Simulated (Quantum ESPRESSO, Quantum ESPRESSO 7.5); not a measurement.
# puckered GeS, 1 layer: a series in biaxial strain

Aim: how the results for puckered GeS, 1 layer change with biaxial strain.

Program: Quantum ESPRESSO 7.5. Level of theory: plane-wave DFT, PBE, GBRV ultrasoft pseudopotentials. Results are calculated unless marked as measured.

### 1. Set-up

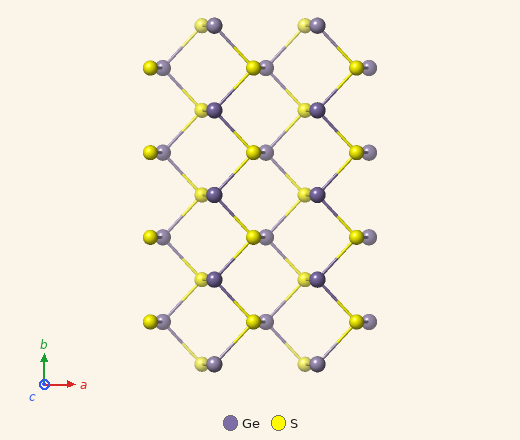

The cell as given, from above (germanium purple, sulfur yellow). 2×3×1 cells are drawn. Some periodic images of atoms are drawn too.

The cell holds 4 atoms: 2 Ge and 2 S. Cell: a = 4.470 Å, b = 3.670 Å, c = 17.440 Å, α = 90.0°, β = 90.0°, γ = 90.0°. It derives from GeS. Vacuum lies along c.

Set-up: Cell and atoms are first relaxed; each strained cell is then held and the atoms relax in it. A periodic run with 15 Å of vacuum in the starting cell gives the vacuum levels, and bands follow along a path.

Members -2, -1, 0, 1 and 2 took the same steps and show in the table alone.

### 2. Relaxing cell and ions of the reference

What the set-up leaves free in this member is relaxed.

ref.relax.in reads:

```
&control
  prefix = 'ref.relax'
  outdir = './out'
  pseudo_dir = './pseudo'
  nstep = 80
  forc_conv_thr = 0.0004
  calculation = 'vc-relax'
  etot_conv_thr = 1e-06
/
&system
  ibrav = 0
  nat = 4
  ntyp = 2
  ecutwfc = 50
  ecutrho = 250
  occupations = 'smearing'
  smearing = 'fd'
  degauss = 0.004
/
&electrons
  conv_thr = 1e-09
  mixing_beta = 0.4
  electron_maxstep = 120
  mixing_mode = 'plain'
/
&ions
/
&cell
  cell_dofree = '2Dxy'
  press_conv_thr = 0.3
/
ATOMIC_SPECIES
  Ge  72.6300  ge_pbe_v1.4.uspp.F.UPF
  S   32.0600  s_pbe_v1.4.uspp.F.UPF
CELL_PARAMETERS angstrom
  4.47000000000000 0.00000000000000 0.00000000000000
  0.00000000000000 3.67000000000000 0.00000000000000
  0.00000000000000 0.00000000000000 17.44000000000000
ATOMIC_POSITIONS crystal
  Ge  0.060000000000 0.000000000000 0.430045871560
  S   0.440000000000 0.500000000000 0.435779816514
  S   0.940000000000 0.000000000000 0.564220183486
  Ge  0.560000000000 0.500000000000 0.569954128440
K_POINTS automatic
  8 8 1 0 0 0
```

Launch:

```bash
OMP_NUM_THREADS=1 mpirun -n 4 pw.x -nk 4 -in ref.relax.in > ref.relax.out
```

The log of the run:

```text
Program PWSCF v.7.5 starts
[citation notice left out]

     Parallel version (MPI & OpenMP), running on       4 processor cores
     Number of MPI processes:                 4
     Threads/MPI process:                     1

     MPI processes distributed on     1 nodes
[...]
Current dimensions of program PWSCF are:
     Max number of different atomic species (ntypx) = 10
     Max number of k-points (npk) =  40000
     Max angular momentum in pseudopotentials (lmaxx) =  4
     Message from routine setup:
     using ibrav=0 with symmetry is DISCOURAGED, use correct ibrav instead

     K-points division:     npool     =       4
     Subspace diagonalization in iterative solution of the eigenvalue problem:
     a serial algorithm will be used

     G-vector sticks info
     --------------------
     sticks:   dense  smooth     PW     G-vecs:    dense   smooth      PW
     Sum        1165     933    281               128885    92213   14713

     Using Slab Decomposition

     bravais-lattice index     =            0
     lattice parameter (alat)  =       8.4471  a.u.
     unit-cell volume          =    1930.7083 (a.u.)^3
     number of atoms/cell      =            4
     number of atomic types    =            2
     number of electrons       =        40.00
     number of Kohn-Sham states=           24
     kinetic-energy cutoff     =      50.0000  Ry
     charge density cutoff     =     250.0000  Ry
     scf convergence threshold =      1.0E-09
     mixing beta               =       0.4000
     number of iterations used =            8  plain     mixing
     energy convergence thresh.=      1.0E-06
     force convergence thresh. =      4.0E-04
     press convergence thresh. =      3.0E-01
     Exchange-correlation=  SLA  PW   PBX  PBC
                           (   1   4   3   4   0   0   0)
     nstep                     =           80

     celldm(1)=   8.447076  celldm(2)=   0.000000  celldm(3)=   0.000000
     celldm(4)=   0.000000  celldm(5)=   0.000000  celldm(6)=   0.000000

     crystal axes: (cart. coord. in units of alat)
               a(1) = (   1.000000   0.000000   0.000000 )
               a(2) = (   0.000000   0.821029   0.000000 )
               a(3) = (   0.000000   0.000000   3.901566 )

     reciprocal axes: (cart. coord. in units 2 pi/alat)
               b(1) = (  1.000000  0.000000  0.000000 )
               b(2) = (  0.000000  1.217984  0.000000 )
               b(3) = (  0.000000  0.000000  0.256307 )

     PseudoPot. # 1 for Ge read from file:
     ./pseudo/ge_pbe_v1.4.uspp.F.UPF
     Pseudo is Ultrasoft + core correction, Zval = 14.0
     Generated by new atomic code, or converted to UPF format
     Using radial grid of  873 points,  6 beta functions with:
                l(1) =   0
                l(2) =   0
                l(3) =   1
                l(4) =   1
                l(5) =   2
                l(6) =   2
     Q(r) pseudized with  8 coefficients,  rinner =    1.400   1.400   1.400
                                                       1.400   1.400

     PseudoPot. # 2 for S  read from file:
     ./pseudo/s_pbe_v1.4.uspp.F.UPF
     Pseudo is Ultrasoft + core correction, Zval =  6.0
     Generated by new atomic code, or converted to UPF format
     Using radial grid of  907 points,  6 beta functions with:
                l(1) =   0
                l(2) =   0
                l(3) =   1
                l(4) =   1
                l(5) =   2
                l(6) =   2
     Q(r) pseudized with  8 coefficients,  rinner =    1.300   1.300   1.300
                                                       1.300   1.300

     atomic species   valence    mass     pseudopotential
     Ge               14.00    72.63000     Ge( 1.00)
     S                 6.00    32.06000     S ( 1.00)

      4 Sym. Ops. (no inversion) found ( 2 have fractional translation)

   Cartesian axes

     site n.     atom                  positions (alat units)
         1        Ge     tau(   1) = (   0.0600000   0.0000000   1.6778523  )
         2        S      tau(   2) = (   0.4400000   0.4105145   1.7002237  )
         3        S      tau(   3) = (   0.9400000   0.0000000   2.2013423  )
         4        Ge     tau(   4) = (   0.5600000   0.4105145   2.2237136  )

     number of k points=    25  Fermi-Dirac smearing, width (Ry)=  0.0040
                       cart. coord. in units 2pi/alat
        k(    1) = (   0.0000000   0.0000000   0.0000000), wk =   0.0312500
        k(    2) = (   0.0000000   0.1522480   0.0000000), wk =   0.0625000
        k(    3) = (   0.0000000   0.3044959   0.0000000), wk =   0.0625000
        k(    4) = (   0.0000000   0.4567439   0.0000000), wk =   0.0625000
        k(    5) = (   0.0000000  -0.6089918   0.0000000), wk =   0.0312500
        k(    6) = (   0.1250000   0.0000000   0.0000000), wk =   0.0625000
        k(    7) = (   0.1250000   0.1522480   0.0000000), wk =   0.1250000
        k(    8) = (   0.1250000   0.3044959   0.0000000), wk =   0.1250000
        k(    9) = (   0.1250000   0.4567439   0.0000000), wk =   0.1250000
        k(   10) = (   0.1250000  -0.6089918   0.0000000), wk =   0.0625000
[...]
k(   25) = (  -0.5000000  -0.6089918   0.0000000), wk =   0.0312500

     Dense  grid:   128885 G-vectors     FFT dimensions: (  48,  36, 180)

     Smooth grid:    92213 G-vectors     FFT dimensions: (  40,  32, 150)

     Estimated max dynamical RAM per process >     229.67 MB

     Estimated total dynamical RAM >     824.30 MB

     Initial potential from superposition of free atoms

     starting charge      39.9982, renormalised to      40.0000

     negative rho (up, down):  1.750E-04 0.000E+00
     Starting wfcs are   26 randomized atomic wfcs

     total cpu time spent up to now is        2.3 secs

     per-process dynamical memory:   118.6 Mb

     Self-consistent Calculation

     iteration #  1     ecut=    50.00 Ry     beta= 0.40
     Davidson diagonalization with overlap
     ethr =  1.00E-02,  avg # of iterations =  2.5

     Threshold (ethr) on eigenvalues was too large:
     Diagonalizing with lowered threshold

     Davidson diagonalization with overlap
     ethr =  3.69E-04,  avg # of iterations =  2.0

     negative rho (up, down):  2.258E-04 0.000E+00

     total cpu time spent up to now is        8.7 secs

     total energy              =    -475.53684215 Ry
     estimated scf accuracy    <       0.14415072 Ry

     iteration #  2     ecut=    50.00 Ry     beta= 0.40
[...]
negative rho (up, down):  2.681E-04 0.000E+00

[...]
NEW-OLD atomic charge density approx. for the potential
     New effective cutoffs (rho, wfc):  250.52   50.16

     negative rho (up, down):  3.551E-04 0.000E+00

     total cpu time spent up to now is       80.2 secs

     per-process dynamical memory:   125.7 Mb

     Self-consistent Calculation

     iteration #  1     ecut=    50.00 Ry     beta= 0.40
     Davidson diagonalization with overlap
     ethr =  1.00E-06,  avg # of iterations =  4.6

     Threshold (ethr) on eigenvalues was too large:
     Diagonalizing with lowered threshold

     Davidson diagonalization with overlap
     ethr =  2.14E-08,  avg # of iterations =  4.5

     negative rho (up, down):  3.567E-04 0.000E+00

     total cpu time spent up to now is       90.0 secs

     total energy              =    -475.56572212 Ry
     estimated scf accuracy    <       0.00001069 Ry

[...]
iteration #  7     ecut=    50.00 Ry     beta= 0.40
[...]
negative rho (up, down):  3.592E-04 0.000E+00

[...]
End of self-consistent calculation

[...]
the Fermi energy is    -0.6929 ev

!    total energy              =    -475.56572338 Ry
     estimated scf accuracy    <          3.1E-11 Ry
     smearing contrib. (-TS)   =      -0.00000000 Ry
     internal energy E=F+TS    =    -475.56572338 Ry

     The total energy is F=E-TS. E is the sum of the following terms:
     one-electron contribution =   -1333.59879951 Ry
     hartree contribution      =     685.93720331 Ry
     xc contribution           =    -133.25742072 Ry
     ewald contribution        =     305.35329354 Ry

     convergence has been achieved in   7 iterations

     negative rho (up, down):  3.592E-04 0.000E+00

     Forces acting on atoms (cartesian axes, Ry/au):

     atom    1 type  1   force =     0.00315415    0.00000000   -0.00387778
     atom    2 type  2   force =    -0.00315415    0.00000000    0.00157360
     atom    3 type  2   force =    -0.00315415    0.00000000   -0.00157360
     atom    4 type  1   force =     0.00315415    0.00000000    0.00387778

     Total force =     0.008650     Total SCF correction =     0.000012

     Computing stress (Cartesian axis) and pressure

     negative rho (up, down):  3.592E-04 0.000E+00
          total   stress  (Ry/bohr**3)                   (kbar)     P=       -0.70
  -0.00001525   0.00000000   0.00000000           -2.24        0.00        0.00
   0.00000000  -0.00000385   0.00000000            0.00       -0.57        0.00
   0.00000000   0.00000000   0.00000479            0.00        0.00        0.70

     Energy error            =      2.3E-04 Ry
     Gradient error          =      3.9E-03 Ry/Bohr
     Cell gradient error     =      2.2E+00 kbar

     number of scf cycles    =   3
     number of bfgs steps    =   2

     enthalpy           old  =    -475.5654944398 Ry
     enthalpy           new  =    -475.5657233827 Ry

     CASE: enthalpy          _new < enthalpy          _old

     new trust radius        =       0.0163131257 bohr
     new conv_thr            =            9.7E-11 Ry

     new unit-cell volume =   1923.50107 a.u.^3 (   285.03345 Ang^3 )
     density =      1.21980 g/cm^3

CELL_PARAMETERS (angstrom)
   4.456899160   0.000000000   0.000000000
   0.000000000   3.667047555   0.000000000
   0.000000000   0.000000000  17.440000000

ATOMIC_POSITIONS (crystal)
Ge               0.0630286834        0.0000000000        0.4293490061
S                0.4369713166        0.5000000000        0.4359801957
S                0.9369713166        0.0000000000        0.5640198043
Ge               0.5630286834        0.5000000000        0.5706509939

[...]
NEW-OLD atomic charge density approx. for the potential
     New effective cutoffs (rho, wfc):  251.11   50.29

     negative rho (up, down):  3.515E-04 0.000E+00

     total cpu time spent up to now is      115.9 secs

     per-process dynamical memory:   125.7 Mb

[...]
!    total energy              =    -475.56594550 Ry
[...]
Total force =     0.006041     Total SCF correction =     0.000009
[...]
number of bfgs steps    =   3
[...]
new trust radius        =       0.0220808674 bohr
[...]
!    total energy              =    -475.56607670 Ry
[...]
Total force =     0.006600     Total SCF correction =     0.000022
[...]
number of bfgs steps    =   4
[...]
new trust radius        =       0.0085995465 bohr
[...]
!    total energy              =    -475.56612749 Ry
[...]
Total force =     0.006728     Total SCF correction =     0.000018
[...]
number of bfgs steps    =   5
[...]
WARNING: bfgs curvature condition failed, Theta= 0.997
     new trust radius        =       0.0128989029 bohr
[...]
!    total energy              =    -475.56621608 Ry
[...]
Total force =     0.006229     Total SCF correction =     0.000026
[...]
number of bfgs steps    =   6
[...]
new trust radius        =       0.0193482303 bohr
[...]
!    total energy              =    -475.56649190 Ry
[...]
Total force =     0.000078     Total SCF correction =     0.000005
[...]
number of bfgs steps    =  21
[...]
new trust radius        =       0.0108270096 bohr
[...]
!    total energy              =    -475.56649516 Ry
[...]
Total force =     0.000413     Total SCF correction =     0.000008
[...]
number of bfgs steps    =  22
[...]
new trust radius        =       0.0160601249 bohr
[...]
Self-consistent Calculation

     iteration #  1     ecut=    50.00 Ry     beta= 0.40
     Davidson diagonalization with overlap
     ethr =  1.00E-06,  avg # of iterations =  3.0

     Threshold (ethr) on eigenvalues was too large:
     Diagonalizing with lowered threshold

     Davidson diagonalization with overlap
     ethr =  1.70E-09,  avg # of iterations =  6.0

     negative rho (up, down):  3.555E-04 0.000E+00

     total cpu time spent up to now is      810.1 secs

     total energy              =    -475.56650044 Ry
     estimated scf accuracy    <       0.00000061 Ry

[...]
iteration #  6     ecut=    50.00 Ry     beta= 0.40
[...]
negative rho (up, down):  3.548E-04 0.000E+00

[...]
End of self-consistent calculation

          k = 0.0000 0.0000 0.0000 ( 11567 PWs)   bands (ev):

   -25.6689 -25.6624 -25.6619 -25.6589 -25.6321 -25.6235 -25.6180 -25.6139
   -25.6064 -25.6011 -15.4668 -13.7806  -9.0927  -6.4242  -5.6800  -4.9386
    -4.3302  -3.0015  -2.9994  -1.5901   0.3185   1.3929   1.9673   2.8684

          k = 0.0000 0.1527 0.0000 ( 11551 PWs)   bands (ev):

   -25.6676 -25.6630 -25.6606 -25.6595 -25.6316 -25.6236 -25.6185 -25.6148
   -25.6057 -25.6008 -15.3463 -13.7190  -9.1901  -6.7054  -5.5754  -4.9099
    -4.5326  -3.3504  -2.7515  -1.6631   0.4500   1.7058   2.0169   2.5748

          k = 0.0000 0.3054 0.0000 ( 11530 PWs)   bands (ev):

   -25.6665 -25.6655 -25.6588 -25.6568 -25.6302 -25.6243 -25.6197 -25.6171
   -25.6039 -25.6001 -15.0007 -13.5967  -9.4545  -7.5096  -5.2722  -5.0815
    -4.3659  -3.5540  -2.5453  -1.9208   0.6916   0.8367   2.0818   2.1338

          k = 0.0000 0.4581 0.0000 ( 11520 PWs)   bands (ev):

   -25.6681 -25.6680 -25.6552 -25.6534 -25.6285 -25.6254 -25.6206 -25.6194
   -25.6016 -25.5996 -14.4891 -13.6119  -9.6248  -8.5120  -5.0016  -4.8849
    -3.9527  -3.6033  -2.5020  -2.3229   0.1941   1.0193   1.3216   1.6384

          k = 0.0000-0.6108 0.0000 ( 11576 PWs)   bands (ev):

   -25.669
[key lines of the parts left out:]
total energy              =    -475.56650051 Ry
the Fermi energy is    -0.6759 ev
convergence has been achieved in   6 iterations
```

It took 17 min on 4 MPI ranks of Arm Neoverse V1, shared host; peak memory 0.95 GiB; 69 min of CPU time.

Step by step (22 of 29):

| step | energy less that of the first step (eV) | largest force (eV/Å) | volume (Å³) |
| --- | --- | --- | --- |
| 1 | 0.0000 | 0.1866 | 286.10 |
| 2 | -0.0027 | 0.1624 | 285.86 |
| 4 | -0.0088 | 0.0912 | 285.03 |
| 5 | -0.0106 | 0.0873 | 284.46 |
| 6 | -0.0113 | 0.0937 | 284.32 |
| 8 | -0.0141 | 0.0779 | 284.05 |
| 9 | -0.0155 | 0.0439 | 283.93 |
| 10 | -0.0157 | 0.0316 | 283.94 |
| 12 | -0.0159 | 0.0124 | 284.00 |
| 13 | -0.0159 | 0.0069 | 284.02 |
| 14 | -0.0160 | 0.0063 | 284.05 |
| 16 | -0.0160 | 0.0092 | 284.21 |
| 17 | -0.0160 | 0.0105 | 284.36 |
| 18 | -0.0161 | 0.0112 | 284.59 |
| 20 | -0.0162 | 0.0084 | 285.41 |
| 21 | -0.0162 | 0.0044 | 285.85 |
| 22 | -0.0162 | 0.0011 | 286.03 |
| 24 | -0.0164 | 0.0130 | 286.42 |
| 25 | -0.0165 | 0.0173 | 286.54 |
| 26 | -0.0166 | 0.0145 | 286.62 |
| 28 | -0.0166 | 0.0007 | 286.63 |
| 29 | -0.0167 | 0.0006 | 286.63 |

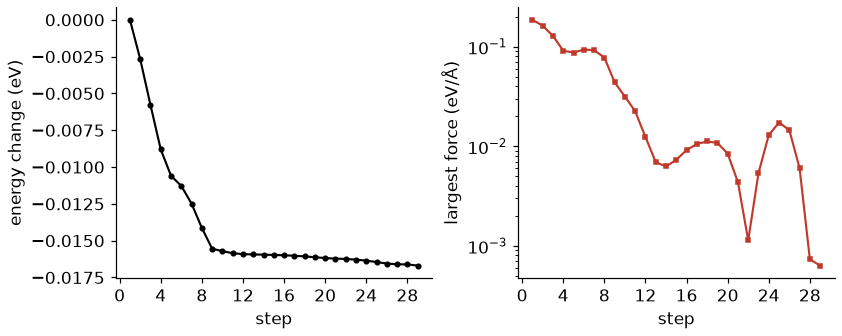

Energy and largest force along the relaxation.

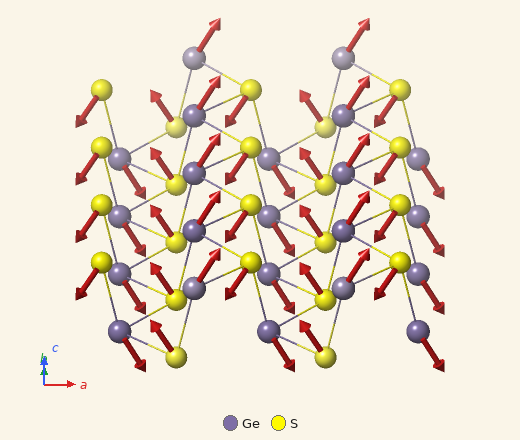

Displacements in the relaxation, exaggerated, measured against the changing cell; the longest in the cell stands for 0.07 Å. 2×3×1 cells are drawn. Some periodic images of atoms are drawn too.

| cell as run | before | after | change |
| --- | --- | --- | --- |
| a (Å) | 4.470 | 4.515 | +1.0 % |
| b (Å) | 3.670 | 3.640 | -0.8 % |

The atoms that moved most (Å, along periodic axes as changes of fractional coordinates times the final cell, across vacuum about the mean position):

| atom | dx | dy | dz | length |
| --- | --- | --- | --- | --- |
| Ge1 | 0.037 | 0.000 | -0.065 | 0.074 |
| Ge4 | 0.037 | 0.000 | 0.065 | 0.074 |
| S2 | -0.037 | 0.000 | 0.061 | 0.071 |
| S3 | -0.037 | 0.000 | -0.061 | 0.071 |

The relaxed structure:

```xyz
4
Lattice="4.5146 0.0000 0.0000 0.0000 3.6404 0.0000 0.0000 0.0000 17.4400" Properties=species:S:1:pos:R:3
Ge    0.3076    0.0000    7.4353
S     1.9497    1.8202    7.6605
S     4.2070    0.0000    9.7795
Ge    2.5649    1.8202   10.0047
```

 The last row is no step: it is a fresh SCF in the final cell with a new plane-wave basis, -0 meV from the row before.

Read from the output:

| Property | Result |
| --- | --- |
| free energy | -6470.4122 eV |
| Fermi energy | -0.6946 eV |

(Part 1 of 7 ends here.)

[Logs are printed without paths, hosts, clocks, repeated set-up lines and the standing remarks that a program may print on its own settings, such as how far it seeks lower states.]

[Hosts, paths, dates, database ids (printed as entryN), source tags and the programs' standing remarks are cut or masked in the printed files.]

[Maps of the electrostatic potential energy from the unnamed code leave out the sawtooth potential of an applied field or a dipole correction, so their vacuum need not be flat; planar profiles and work functions include it.]
